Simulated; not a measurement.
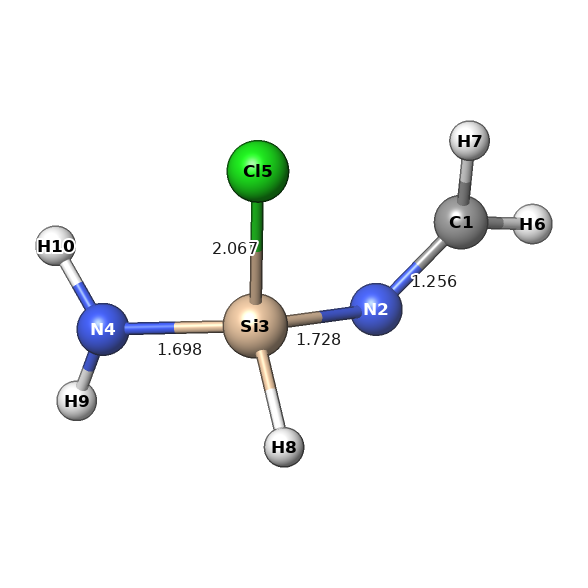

The numbers beside the sticks are distances in Å. Sticks don't show bond order. The computed structure is the end point of a PBE0-D4/def2-TZVP optimisation. No frequency run is at hand to confirm it as a minimum.

Which of the marked bonds are single, double, triple or aromatic?

C1–N2 double; N2–Si3 single; Si3–N4 single; Si3–Cl5 single.

Give the structure as SMILES.

C=N[Si@H](N)Cl

Run time: a run of the PBE0-D4/def2-TZVP relaxation behind this (10 atoms in its input) took 68 s (wall time) on 4 threads of Arm Neoverse V2. The host was shared with other jobs. The program was a development build.
